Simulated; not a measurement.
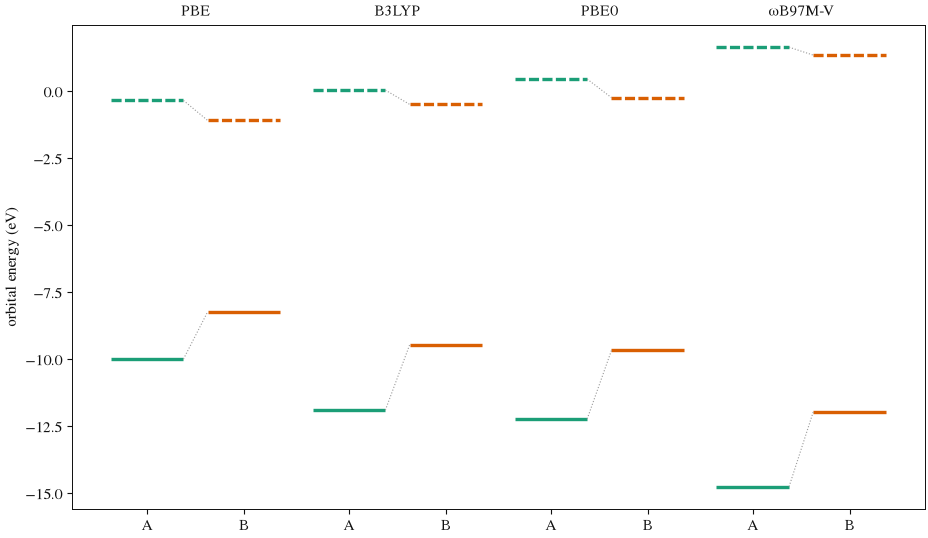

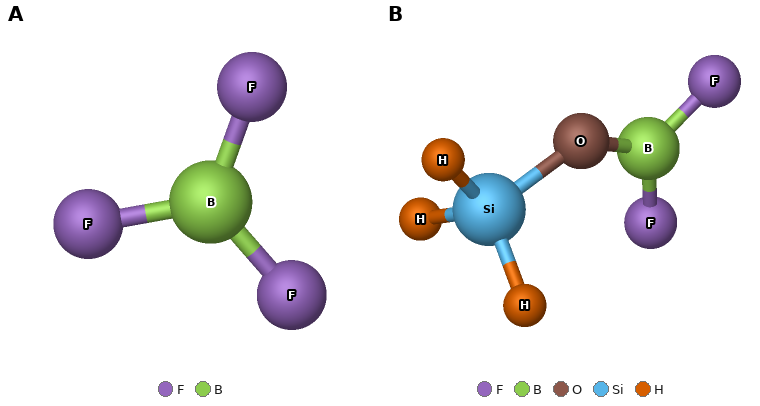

One change: A, BF₃ (SMILES FB(F)F), becomes B, BSiH₃OF₂ (SMILES FB(F)O[SiH3]). F on B is replaced by SiH₃O (bound through O). HOMO (solid) and LUMO (dashed) computed in def2-TZVPP at PBE0-D4/def2-TZVP geometries, both minima by their frequencies, gas phase. Empty levels above zero depend strongly on the basis.

### What does the change do to HOMO and LUMO?

PBE: the HOMO rises by 1.77 eV, the LUMO falls by 0.75 eV, and the separation goes from 9.65 to 7.14 eV. B3LYP: the HOMO rises by 2.43 eV, the LUMO falls by 0.53 eV, and the separation goes from 11.94 to 8.98 eV. PBE0: the HOMO rises by 2.55 eV, the LUMO falls by 0.69 eV, and the separation goes from 12.68 to 9.44 eV. ωB97M-V: the HOMO rises by 2.79 eV, the LUMO falls by 0.30 eV, and the separation goes from 16.40 to 13.31 eV.

### Do the functionals agree on the effect?

They agree on the direction for both levels; the HOMO shift lies between 1.77 and 2.79 eV and the LUMO shift between −0.75 and −0.30 eV, while the separations themselves differ by up to 6.7 eV between functionals.

Known limits of this run: one conformer of each flexible molecule.
